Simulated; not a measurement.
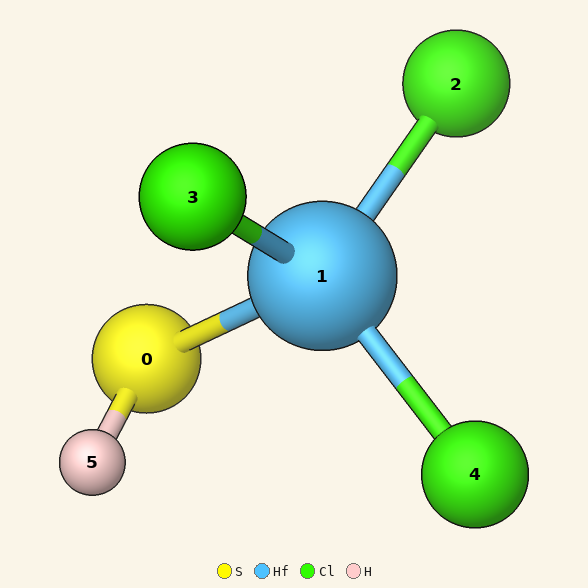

The structure as it stands in the input. Atoms are numbered from 0, in the order of the input.

Input file:

```yaml
crystal:
  periodic: [false, false, false]
  atoms:
    - {symbol: S, position_ang: [-1.768144, 0.867698, -0.026363]}
    - {symbol: Hf, position_ang: [0.501616, 0.048421, 0.049297]}
    - {symbol: Cl, position_ang: [1.829843, 1.895714, 0.491373]}
    - {symbol: Cl, position_ang: [0.675488, -1.566406, 1.712278]}
    - {symbol: Cl, position_ang: [1.027510, -0.932956, -1.991221]}
    - {symbol: H, position_ang: [-2.224213, -0.376372, -0.281464]}
basis:
  gaussian: {orbitals: def2-SVP}
hamiltonian: {xc: {name: r2SCAN}, dispersion: d3bj}
md: {timestep: 0.5 fs, n_steps: 20, ensemble: nvt_nose_hoover, temperature: 1500, initial_velocities: maxwell_boltzmann, seed: 210}
```

Command:

```sh
dft run in.yaml --threads 4 --pin off --events-out ev --progress --plain --max-ram 10444MiB
```

What the program printed (its end):

```
mean field -49716.80238455 eV, -1827.0587883731 hartree, gradient 1.2e-5 eV, S^2 0.000000; 1 other end points of the search recorded, 0 dependent functions left out
the calculation of the forces begins
reference -49716.80241097 eV, -1827.0587893443 hartree; 40, 40 occupied and 69, 69 virtual orbitals, 1162 factors
md step    20: t =    10.00 fs  T =  1036.6 K  F+E_penalty+E_count = -49716.87229626 eV  E_kin = 0.535977 eV  conserved = -49716.33697932 eV  (50 SCF iters, 3 dispersion substeps)
Total energy: -49716.87232268 eV, -1827.0613585522 hartree
Atom 0 at    -1.740891     0.793326    -0.058166 Å, force    -2.149795    -1.015398    -0.157832 eV/Å
Atom 1 at     0.488994     0.085377     0.071621 Å, force     0.692554    -1.176191    -1.569191 eV/Å
Atom 2 at     1.865072     1.854969     0.490563 Å, force     0.575000     0.928101     0.231737 eV/Å
Atom 3 at     0.687310    -1.573857     1.625252 Å, force     0.050586    -0.697624     0.818149 eV/Å
Atom 4 at     1.023672    -1.000078    -1.989719 Å, force    -0.130217     0.354715     0.507529 eV/Å
Atom 5 at    -2.375751    -0.499137    -0.186573 Å, force     0.961872     1.606396     0.169607 eV/Å
Dipole moment:    -0.226539    -0.028545     0.114675 e Å
```

The run converged.

A run of the calculation behind this (6 atoms in its input) needed 60 s of wall time on 4 threads of Intel Xeon Platinum 8259CL. The host was shared, so the time is rough. The program was a development build.
